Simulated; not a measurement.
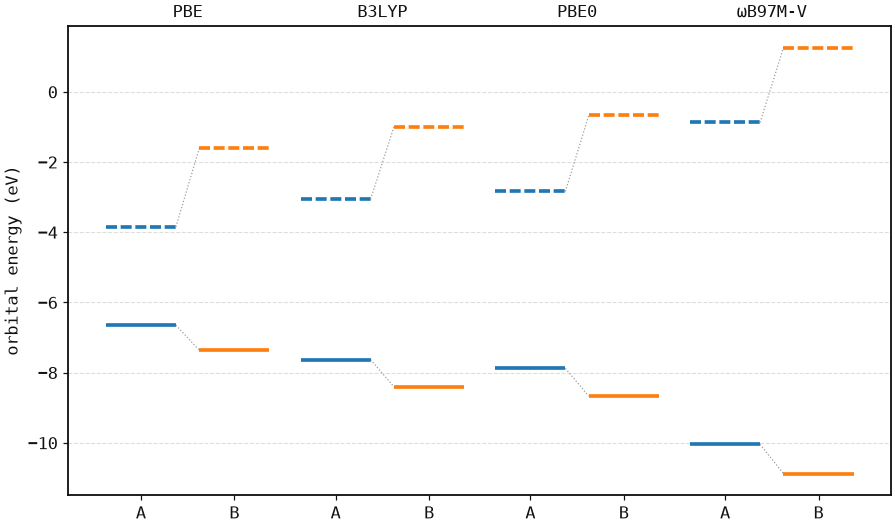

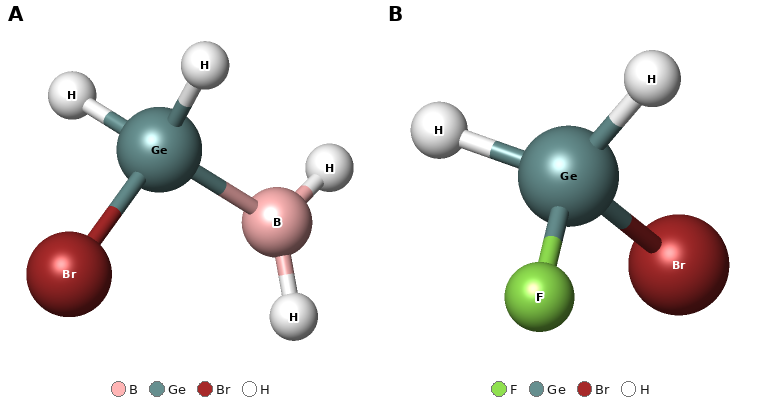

One change: A, BGeH₄Br (SMILES [BH2][GeH2][Br]), becomes B, GeH₂BrF (SMILES [F][GeH2][Br]). BH₂ on Ge is replaced by F. HOMO (solid) and LUMO (dashed) computed in def2-TZVPP at PBE0-D4/def2-TZVP geometries, both minima by their frequencies, gas phase. Empty levels above zero depend strongly on the basis.

What does the change do to HOMO and LUMO?

Answer. PBE: the HOMO falls by 0.71 eV, the LUMO rises by 2.24 eV, and the separation goes from 2.80 to 5.75 eV. B3LYP: the HOMO falls by 0.78 eV, the LUMO rises by 2.06 eV, and the separation goes from 4.58 to 7.42 eV. PBE0: the HOMO falls by 0.79 eV, the LUMO rises by 2.17 eV, and the separation goes from 5.04 to 8.00 eV. ωB97M-V: the HOMO falls by 0.84 eV, the LUMO rises by 2.13 eV, and the separation goes from 9.17 to 12.14 eV.

Do the functionals agree on the effect?

Answer. They agree on the direction for both levels; the HOMO shift lies between −0.84 and −0.71 eV and the LUMO shift between 2.06 and 2.24 eV, while the separations themselves differ by up to 6.4 eV between functionals.
